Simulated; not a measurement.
**C3H5Ga (SMILES C=[C]1[CH2][GaH]1): density, localisation and related maps**

Input file:

```
crystal:
  periodic: [false, false, false]
  atoms:
    - {symbol: C, position_ang: [-0.182269, 1.168368, -1.119466]}
    - {symbol: C, position_ang: [0.079169, 0.429886, -0.048728]}
    - {symbol: C, position_ang: [0.607941, -0.973289, 0.110191]}
    - {symbol: Ga, position_ang: [-0.611233, -0.350339, 1.542899]}
    - {symbol: H, position_ang: [0.164912, 0.874676, -2.111249]}
    - {symbol: H, position_ang: [-0.737472, 2.098001, -1.051960]}
    - {symbol: H, position_ang: [1.614579, -1.019075, 0.536071]}
    - {symbol: H, position_ang: [0.481515, -1.695028, -0.697403]}
    - {symbol: H, position_ang: [-1.417152, -0.533210, 2.839655]}
basis:
  gaussian: {orbitals: def2-TZVPP}
hamiltonian: {xc: pbe0, dispersion: d4}
output: {orbitals: {seedname: orbitals}}
```

Run with:

```sh
dft run in.yaml --threads 2 --pin off --events-out ev --progress --plain --max-ram 4352MiB
```

Geometry: PBE0-D4/def2-TZVP.

Computed with an electronic-structure code, RKS PBE0-D4/def2-TZVPP.

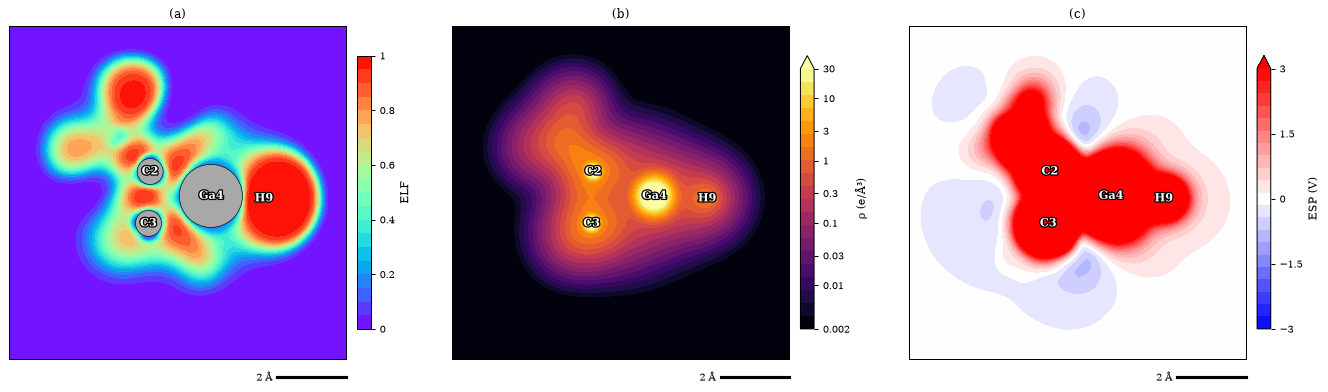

Figure 1. (a) ELF; (b) total electron density; (c) electrostatic potential on the plane of atoms C2, Ga4 and C3. Grey discs cover the atomic cores in the ELF map.

Question: What does the map show?

Answer: The section cuts through C, Ga and H sites.
C–Ga (1.90 Å): ρ is about 0.79 e/Å³ halfway; the ELF peaks at about 0.75 in the valence shell of C, 0.7 Å from its nucleus, and is about 0.35 at the midpoint.
C–C (1.51 Å): the density is about 1.7 e/Å³ at the midpoint; the ELF peaks at about 0.95 between the atoms, as expected for a shared electron pair.
C–Ga (1.98 Å): the density is about 0.71 e/Å³ at the midpoint; the ELF peaks at about 0.75 in the valence shell of C, 0.7 Å from its nucleus, and is about 0.40 at the midpoint.
Ga–H (1.54 Å): ρ is about 1.1 e/Å³ halfway; the ELF climbs to about 1 towards the hydrogen.
In this plane, outside the dense part of the molecule, the potential is most negative (−0.8 V) near C2.

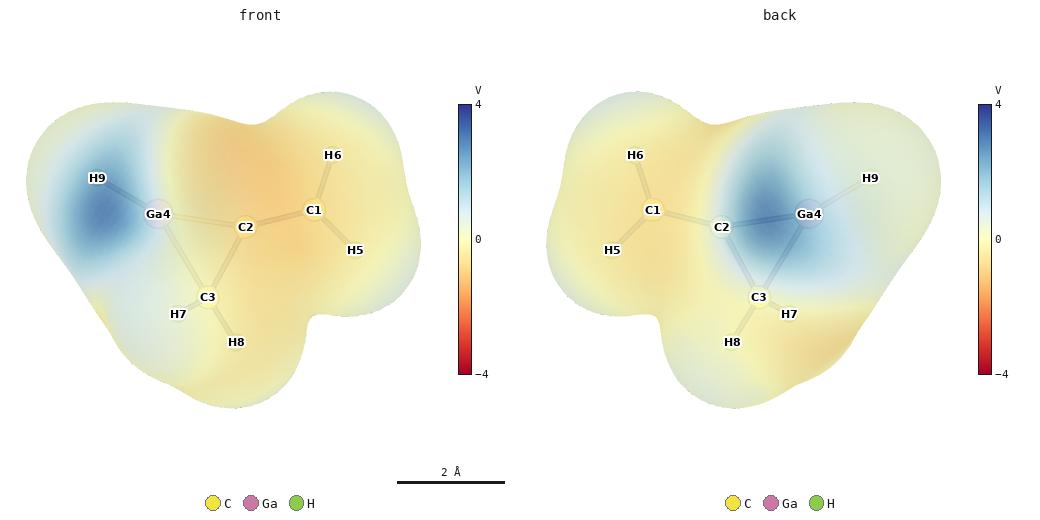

Figure 2. The electrostatic potential painted on the density surface at 0.002 e/bohr³, seen from the front and from behind; red is negative and blue positive.

Question: Which sites attract a positive test charge, and which a negative one?

Answer: A positive charge is drawn to the negative regions and a negative charge to the positive ones. The most negative region (about −1.1 V, or −25 kcal/mol for a unit charge) lies over C1 and C2, the most positive (about +3.0 V, or +69 kcal/mol for a unit charge) over Ga4.

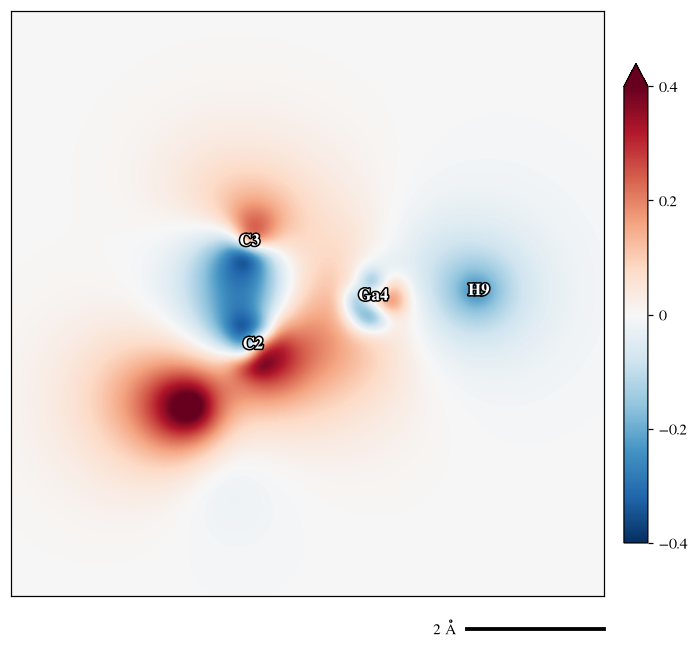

Figure 3. The HOMO−1 on the plane of atoms C2, C3 and Ga4 (values in Å⁻³ᐟ²; the overall sign is arbitrary).

Question: Where does this orbital lie, and at what energy?

Answer: It lies mainly on C2 (about 35 %), C1 (about 30 %), C3 (about 10 %) and Ga4 (about 10 %); π-bonding across C2–C1. Its energy is −7.08 eV.

Run time: the PBE0-D4/def2-TZVPP single point behind this (9 atoms in its input) needed 4.3 s (wall time) on 2 threads of Arm Neoverse V1. The host was shared, so the time is rough. The program was a development build.
